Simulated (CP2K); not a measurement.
# Inner-shell spectrum of 2-chloropyrimidine, part 2 of 2

Aim: the absorption lines of gas-phase 2-chloropyrimidine (Cl L₂,₃ edge), atom by atom, and how they depend on functional, basis and the core-level correction.

CP2K 2026.2; core excitations of 2-chloropyrimidine by linear-response TDDFT with core-valence separation.

So far. Step 2 (Relaxing the start structure): The optimisation converged. Bond lengths (Å): Cl1–C2 1.743, C2–N3 1.336, C2–N7 1.336, N3–C4 1.345, C4–C5 1.395, C5–C6 1.395, C6–N7 1.344, C–H 1.088 to 1.093. Step 4 (GW2X correction, Cl L₂,₃ edge): The lowest line over the strength cut lies at 203.02 eV, against 199.37 eV (PBEh(45%), aug-pc-1).

## 5. Another functional, Cl L₂,₃ edge

Level of this step: core excitations by linear-response TDDFT with core-valence separation, all-electron GAPW, PBEh(60%), spin-orbit coupling (CP2K).

Changed: functional from PBEh(45%) to PBEh(60%).

File run.inp:

```
&GLOBAL
  PROJECT mol
  RUN_TYPE ENERGY
  PRINT_LEVEL LOW
  PREFERRED_DIAG_LIBRARY SCALAPACK
&END GLOBAL
&FORCE_EVAL
  &DFT
    BASIS_SET_FILE_NAME EMSL_BASIS_SETS
    POTENTIAL_FILE_NAME POTENTIAL
    AUTO_BASIS RI_XAS MEDIUM
    CHARGE 0
    &MGRID
      CUTOFF 300
      REL_CUTOFF 50
      NGRIDS 5
    &END MGRID
    &QS
      METHOD GAPW
    &END QS
    &POISSON
      PERIODIC NONE
      PSOLVER WAVELET
    &END POISSON
    &SCF
      SCF_GUESS ATOMIC
      EPS_SCF 1.0E-07
      MAX_SCF 60
    &END SCF
    &RELATIVISTIC
      METHOD ZORA
      ZORA_TYPE MP
      TRANSFORMATION ATOM
    &END RELATIVISTIC
    &XC
      &XC_FUNCTIONAL
        &HYB_GGA_XC_PBEH
          _BETA 0.60
        &END HYB_GGA_XC_PBEH
      &END XC_FUNCTIONAL
      &HF
        FRACTION 0.6
        &MEMORY
          MAX_MEMORY 4800
        &END MEMORY
      &END HF
    &END XC
    &XAS_TDP
      &DONOR_STATES
        DEFINE_EXCITED BY_INDEX
        ATOM_LIST 1
        STATE_TYPES 2p
        N_SEARCH 11
        LOCALIZE
      &END DONOR_STATES
      TAMM_DANCOFF T
      N_EXCITED 16
      EXCITATIONS RCS_SINGLET
      EXCITATIONS RCS_TRIPLET
      SOC
      GRID Cl 150 200
      &KERNEL
        RI_REGION 3
        &XC_FUNCTIONAL
          &HYB_GGA_XC_PBEH
            _BETA 0.60
          &END HYB_GGA_XC_PBEH
        &END XC_FUNCTIONAL
        &EXACT_EXCHANGE
          FRACTION 0.6
        &END EXACT_EXCHANGE
      &END KERNEL
    &END XAS_TDP
    &LOCALIZE
    &END LOCALIZE
  &END DFT
  &SUBSYS
    &CELL
      ABC 14 14 14
      PERIODIC NONE
    &END CELL
    &TOPOLOGY
      &CENTER_COORDINATES
      &END CENTER_COORDINATES
    &END TOPOLOGY
    &COORD
      Cl    3.177180   -0.305062   -0.006850
      C     1.442186   -0.139438   -0.000620
      N     0.979435    1.085110    0.267022
      C    -0.360727    1.196982    0.262265
      C    -1.202594    0.115665    0.001528
      C    -0.583280   -1.106512   -0.259881
      N     0.753194   -1.252868   -0.266972
      H    -0.756555    2.193007    0.474225
      H    -2.285706    0.220764    0.001546
      H    -1.163132   -2.007648   -0.472264
    &END COORD
    &KIND Cl
      BASIS_SET aug-pc-1
      POTENTIAL ALL
    &END KIND
    &KIND C
      BASIS_SET aug-pc-1
      POTENTIAL ALL
    &END KIND
    &KIND N
      BASIS_SET aug-pc-1
      POTENTIAL ALL
    &END KIND
    &KIND H
      BASIS_SET aug-pc-1
      POTENTIAL ALL
    &END KIND
  &END SUBSYS
&END FORCE_EVAL
```

Command:

```
> OMP_NUM_THREADS=2 cp2k.psmp -i run.inp -o run.out
```

Numbers of over 12 decimals in the logs are rounded to 6 here.

Output:

```text
 [... SCF ...]
 Total energy:                                              -725.684262
 [...]
  # Start of calculations for donor state of type 2p for atom   1 of kind Cl
    The following localized MO(s) have been associated with the donor state(s)
    based on the overlap with the components of a minimal STO basis:
                                             Spin   MO index     overlap(sum)
                                                1          9          1.28128
[...]
1        11      1.001
    Calculations done:
    First singlet XAS excitation energy (eV):                203.002172
    First triplet XAS excitation energy (eV):                202.692474
    First SOC XAS excitation energy (eV):                    202.186214
  !===========================================================================!
  !     End of TDDFPT driven X-rays absorption spectroscopy calculations      !
  !===========================================================================!
 ENERGY| Total FORCE_EVAL ( QS ) energy [hartree]           -725.684262
```

Wall time 2.4 min (2 threads of Arm Neoverse N1, shared host); peak memory 2.2 GiB.

The lowest line over the strength cut lies at 202.38 eV, against 199.37 eV (PBEh(45%), aug-pc-1).

## 6. GW2X on another functional, Cl L₂,₃ edge

Changed: functional from PBEh(45%) to PBEh(60%) and GW2X switched on. The orbitals of the earlier run with this functional and basis are copied in, so most of the SCF is skipped.

File run.inp:

```
&GLOBAL
  PROJECT mol
  RUN_TYPE ENERGY
  PRINT_LEVEL LOW
  PREFERRED_DIAG_LIBRARY SCALAPACK
&END GLOBAL
&FORCE_EVAL
  &DFT
    BASIS_SET_FILE_NAME EMSL_BASIS_SETS
    POTENTIAL_FILE_NAME POTENTIAL
    AUTO_BASIS RI_XAS MEDIUM
    CHARGE 0
    &MGRID
      CUTOFF 300
      REL_CUTOFF 50
      NGRIDS 5
    &END MGRID
    &QS
      METHOD GAPW
    &END QS
    &POISSON
      PERIODIC NONE
      PSOLVER WAVELET
    &END POISSON
    &SCF
      SCF_GUESS RESTART
      EPS_SCF 1.0E-07
      MAX_SCF 60
    &END SCF
    &RELATIVISTIC
      METHOD ZORA
      ZORA_TYPE MP
      TRANSFORMATION ATOM
    &END RELATIVISTIC
    &XC
      &XC_FUNCTIONAL
        &HYB_GGA_XC_PBEH
          _BETA 0.60
        &END HYB_GGA_XC_PBEH
      &END XC_FUNCTIONAL
      &HF
        FRACTION 0.6
        &MEMORY
          MAX_MEMORY 4800
        &END MEMORY
      &END HF
    &END XC
    &XAS_TDP
      &DONOR_STATES
        DEFINE_EXCITED BY_INDEX
        ATOM_LIST 1
        STATE_TYPES 2p
        N_SEARCH 11
        LOCALIZE
      &END DONOR_STATES
      TAMM_DANCOFF T
      N_EXCITED 16
      EXCITATIONS RCS_SINGLET
      EXCITATIONS RCS_TRIPLET
      SOC
      GRID Cl 150 200
      &KERNEL
        RI_REGION 3
        &XC_FUNCTIONAL
          &HYB_GGA_XC_PBEH
            _BETA 0.60
          &END HYB_GGA_XC_PBEH
        &END XC_FUNCTIONAL
        &EXACT_EXCHANGE
          FRACTION 0.6
        &END EXACT_EXCHANGE
      &END KERNEL
      &GW2X
      &END GW2X
    &END XAS_TDP
    &LOCALIZE
    &END LOCALIZE
  &END DFT
  &SUBSYS
    &CELL
      ABC 14 14 14
      PERIODIC NONE
    &END CELL
    &TOPOLOGY
      &CENTER_COORDINATES
      &END CENTER_COORDINATES
    &END TOPOLOGY
    &COORD
      Cl    3.177180   -0.305062   -0.006850
      C     1.442186   -0.139438   -0.000620
      N     0.979435    1.085110    0.267022
      C    -0.360727    1.196982    0.262265
      C    -1.202594    0.115665    0.001528
      C    -0.583280   -1.106512   -0.259881
      N     0.753194   -1.252868   -0.266972
      H    -0.756555    2.193007    0.474225
      H    -2.285706    0.220764    0.001546
      H    -1.163132   -2.007648   -0.472264
    &END COORD
    &KIND Cl
      BASIS_SET aug-pc-1
      POTENTIAL ALL
    &END KIND
    &KIND C
      BASIS_SET aug-pc-1
      POTENTIAL ALL
    &END KIND
    &KIND N
      BASIS_SET aug-pc-1
      POTENTIAL ALL
    &END KIND
    &KIND H
      BASIS_SET aug-pc-1
      POTENTIAL ALL
    &END KIND
  &END SUBSYS
&END FORCE_EVAL
```

Output:

```text
 [... SCF ...]
 Total energy:                                              -725.684262
 [...]
  # Start of calculations for donor state of type 2p for atom   1 of kind Cl
    The following localized MO(s) have been associated with the donor state(s)
    based on the overlap with the components of a minimal STO basis:
                                             Spin   MO index     overlap(sum)
                                                1          9          1.28128
[...]
First SOC XAS excitation energy (eV):                    201.450370
    Ionization potentials for XPS (GW2X + SOC):              208.655928
                                                             207.166654
                                                             207.053633
  !===========================================================================!
  !     End of TDDFPT driven X-rays absorption spectroscopy calculations      !
  !===========================================================================!
 ENERGY| Total FORCE_EVAL ( QS ) energy [hartree]           -723.719884
```

Elapsed: 48 s, on 2 threads; peak memory 2.4 GiB; 79 s of CPU time.

The closing ENERGY line (-723.720 Ha) differs from the SCF total energy (-725.684 Ha); it is printed after the GW2X step and isn't used here.

The lowest line over the strength cut lies at 201.67 eV, against 199.37 eV (PBEh(45%), aug-pc-1).

Core ionisation energies at this level: Cl1 207.05/207.17/208.66 eV; the 2p½ level lies 1.55 eV above the 2p3/2 pair.

## 7. Another basis, Cl L₂,₃ edge

Changed: basis from aug-pc-1 to pc-1.

File run.inp:

```
&GLOBAL
  PROJECT mol
  RUN_TYPE ENERGY
  PRINT_LEVEL LOW
  PREFERRED_DIAG_LIBRARY SCALAPACK
&END GLOBAL
&FORCE_EVAL
  &DFT
    BASIS_SET_FILE_NAME EMSL_BASIS_SETS
    POTENTIAL_FILE_NAME POTENTIAL
    AUTO_BASIS RI_XAS MEDIUM
    CHARGE 0
    &MGRID
      CUTOFF 300
      REL_CUTOFF 50
      NGRIDS 5
    &END MGRID
    &QS
      METHOD GAPW
    &END QS
    &POISSON
      PERIODIC NONE
      PSOLVER WAVELET
    &END POISSON
    &SCF
      SCF_GUESS ATOMIC
      EPS_SCF 1.0E-07
      MAX_SCF 60
    &END SCF
    &RELATIVISTIC
      METHOD ZORA
      ZORA_TYPE MP
      TRANSFORMATION ATOM
    &END RELATIVISTIC
    &XC
      &XC_FUNCTIONAL
        &HYB_GGA_XC_PBEH
          _BETA 0.45
        &END HYB_GGA_XC_PBEH
      &END XC_FUNCTIONAL
      &HF
        FRACTION 0.45
        &MEMORY
          MAX_MEMORY 4800
        &END MEMORY
      &END HF
    &END XC
    &XAS_TDP
      &DONOR_STATES
        DEFINE_EXCITED BY_INDEX
        ATOM_LIST 1
        STATE_TYPES 2p
        N_SEARCH 11
        LOCALIZE
      &END DONOR_STATES
      TAMM_DANCOFF T
      N_EXCITED 16
      EXCITATIONS RCS_SINGLET
      EXCITATIONS RCS_TRIPLET
      SOC
      GRID Cl 150 200
      &KERNEL
        RI_REGION 3
        &XC_FUNCTIONAL
          &HYB_GGA_XC_PBEH
            _BETA 0.45
          &END HYB_GGA_XC_PBEH
        &END XC_FUNCTIONAL
        &EXACT_EXCHANGE
          FRACTION 0.45
        &END EXACT_EXCHANGE
      &END KERNEL
    &END XAS_TDP
    &LOCALIZE
    &END LOCALIZE
  &END DFT
  &SUBSYS
    &CELL
      ABC 14 14 14
      PERIODIC NONE
    &END CELL
    &TOPOLOGY
      &CENTER_COORDINATES
      &END CENTER_COORDINATES
    &END TOPOLOGY
    &COORD
      Cl    3.177180   -0.305062   -0.006850
      C     1.442186   -0.139438   -0.000620
      N     0.979435    1.085110    0.267022
      C    -0.360727    1.196982    0.262265
      C    -1.202594    0.115665    0.001528
      C    -0.583280   -1.106512   -0.259881
      N     0.753194   -1.252868   -0.266972
      H    -0.756555    2.193007    0.474225
      H    -2.285706    0.220764    0.001546
      H    -1.163132   -2.007648   -0.472264
    &END COORD
    &KIND Cl
      BASIS_SET pc-1
      POTENTIAL ALL
    &END KIND
    &KIND C
      BASIS_SET pc-1
      POTENTIAL ALL
    &END KIND
    &KIND N
      BASIS_SET pc-1
      POTENTIAL ALL
    &END KIND
    &KIND H
      BASIS_SET pc-1
      POTENTIAL ALL
    &END KIND
  &END SUBSYS
&END FORCE_EVAL
```

Output:

```text
 [... SCF ...]
 Total energy:                                              -725.632453
 [...]
  # Start of calculations for donor state of type 2p for atom   1 of kind Cl
    The following localized MO(s) have been associated with the donor state(s)
    based on the overlap with the components of a minimal STO basis:
                                             Spin   MO index     overlap(sum)
                                                1          9          1.28120
[...]
1        11      1.000
    Calculations done:
    First singlet XAS excitation energy (eV):                200.050365
    First triplet XAS excitation energy (eV):                199.782919
    First SOC XAS excitation energy (eV):                    199.266413
  !===========================================================================!
  !     End of TDDFPT driven X-rays absorption spectroscopy calculations      !
  !===========================================================================!
 ENERGY| Total FORCE_EVAL ( QS ) energy [hartree]           -725.632453
```

Elapsed: 83 s, on 2 threads; peak memory 1.6 GiB.

The lowest line over the strength cut lies at 199.44 eV, against 199.37 eV (PBEh(45%), aug-pc-1).

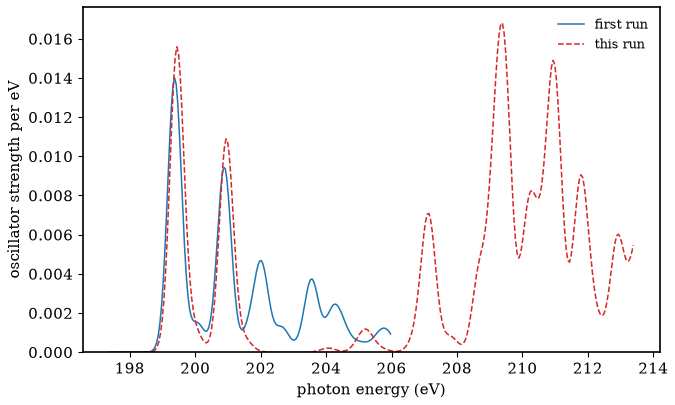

This run beside the first.

## 8. A changed run, Cl L₂,₃ edge

In this try the input is made faulty on purpose, to show what that does.

File run.inp:

```
&GLOBAL
  PROJECT mol
  RUN_TYPE ENERGY
  PRINT_LEVEL LOW
  PREFERRED_DIAG_LIBRARY SCALAPACK
&END GLOBAL
&FORCE_EVAL
  &DFT
    BASIS_SET_FILE_NAME EMSL_BASIS_SETS
    POTENTIAL_FILE_NAME POTENTIAL
    AUTO_BASIS RI_XAS MEDIUM
    CHARGE 0
    &MGRID
      CUTOFF 60
      REL_CUTOFF 50
      NGRIDS 5
    &END MGRID
    &QS
      METHOD GAPW
    &END QS
    &POISSON
      PERIODIC NONE
      PSOLVER WAVELET
    &END POISSON
    &SCF
      SCF_GUESS ATOMIC
      EPS_SCF 1.0E-07
      MAX_SCF 60
    &END SCF
    &RELATIVISTIC
      METHOD ZORA
      ZORA_TYPE MP
      TRANSFORMATION ATOM
    &END RELATIVISTIC
    &XC
      &XC_FUNCTIONAL
        &HYB_GGA_XC_PBEH
          _BETA 0.45
        &END HYB_GGA_XC_PBEH
      &END XC_FUNCTIONAL
      &HF
        FRACTION 0.45
        &MEMORY
          MAX_MEMORY 4800
        &END MEMORY
      &END HF
    &END XC
    &XAS_TDP
      &DONOR_STATES
        DEFINE_EXCITED BY_INDEX
        ATOM_LIST 1
        STATE_TYPES 2p
        N_SEARCH 11
        LOCALIZE
      &END DONOR_STATES
      TAMM_DANCOFF T
      N_EXCITED 16
      EXCITATIONS RCS_SINGLET
      EXCITATIONS RCS_TRIPLET
      SOC
      GRID Cl 150 200
      &KERNEL
        RI_REGION 3
        &XC_FUNCTIONAL
          &HYB_GGA_XC_PBEH
            _BETA 0.45
          &END HYB_GGA_XC_PBEH
        &END XC_FUNCTIONAL
        &EXACT_EXCHANGE
          FRACTION 0.45
        &END EXACT_EXCHANGE
      &END KERNEL
    &END XAS_TDP
    &LOCALIZE
    &END LOCALIZE
  &END DFT
  &SUBSYS
    &CELL
      ABC 14 14 14
      PERIODIC NONE
    &END CELL
    &TOPOLOGY
      &CENTER_COORDINATES
      &END CENTER_COORDINATES
    &END TOPOLOGY
    &COORD
      Cl    3.177180   -0.305062   -0.006850
      C     1.442186   -0.139438   -0.000620
      N     0.979435    1.085110    0.267022
      C    -0.360727    1.196982    0.262265
      C    -1.202594    0.115665    0.001528
      C    -0.583280   -1.106512   -0.259881
      N     0.753194   -1.252868   -0.266972
      H    -0.756555    2.193007    0.474225
      H    -2.285706    0.220764    0.001546
      H    -1.163132   -2.007648   -0.472264
    &END COORD
    &KIND Cl
      BASIS_SET aug-pc-1
      POTENTIAL ALL
    &END KIND
    &KIND C
      BASIS_SET aug-pc-1
      POTENTIAL ALL
    &END KIND
    &KIND N
      BASIS_SET aug-pc-1
      POTENTIAL ALL
    &END KIND
    &KIND H
      BASIS_SET aug-pc-1
      POTENTIAL ALL
    &END KIND
  &END SUBSYS
&END FORCE_EVAL
```

Output:

```text
 [... SCF ...]
 Total energy:                                              -720.914993
 [...]
  # Start of calculations for donor state of type 2p for atom   1 of kind Cl
    The following localized MO(s) have been associated with the donor state(s)
    based on the overlap with the components of a minimal STO basis:
                                             Spin   MO index     overlap(sum)
                                                1          9          1.58759
[...]
1        11      1.002
    Calculations done:
    First singlet XAS excitation energy (eV):                212.035988
    First triplet XAS excitation energy (eV):                211.780133
    First SOC XAS excitation energy (eV):                    211.331223
  !===========================================================================!
  !     End of TDDFPT driven X-rays absorption spectroscopy calculations      !
  !===========================================================================!
 ENERGY| Total FORCE_EVAL ( QS ) energy [hartree]           -720.914993
```

It took 66 s on 2 threads; peak memory 1.4 GiB; 2 min of CPU time.

The input has a fault: the plane-wave cutoff is far too low. The lowest line over the strength cut lies at 211.36 eV, against 199.37 eV (PBEh(45%), aug-pc-1).

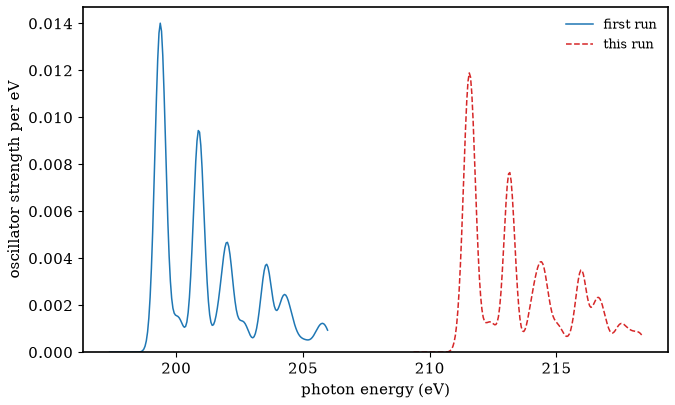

This run beside the first.

## 9. The Cl L₂,₃ edge level by level

```csv
level,exact exchange (%),Cl1 (eV)
PBEh(45%),45,199.4
PBEh(60%),60,202.4
PBEh(45%) + GW2X,45,203.0
PBEh(60%) + GW2X,60,201.7
```

First maxima of the broadened partial spectra.

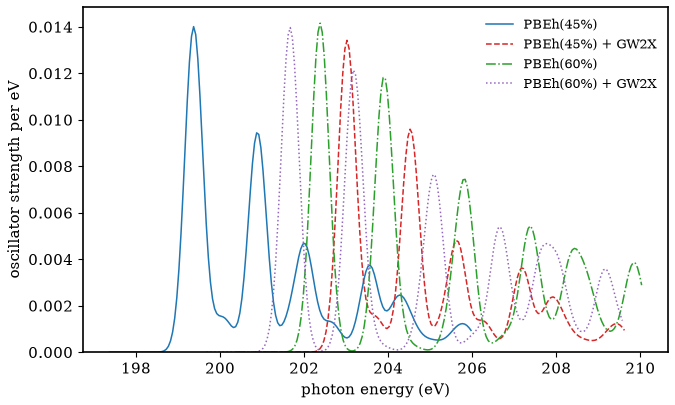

The spectrum at each level.

## 10. Summary of results

| Quantity | Value |
| --- | --- |
| Cl L₂,₃ edge, leading lines, PBEh(45%) + GW2X | Cl1 203.02 eV |

What this shows: Lines are vertical, at one geometry, with no vibrational structure. GW2X ionisation energies and lines can be off by 1 to 2 eV either way, and a good line position may hide errors that cancel. Rydberg lines, and the discretised continuum above threshold, depend on the basis and the box.

[Banner, clock and machine lines of the logs are left out without a mark of their own.]

[Logs are printed without paths, hosts, clocks, repeated set-up lines and the standing remarks that a program may print on its own settings, such as how far it seeks lower states.]

[Hosts, paths, dates, database ids (printed as entryN), source tags and the programs' standing remarks are cut or masked in the printed files.]
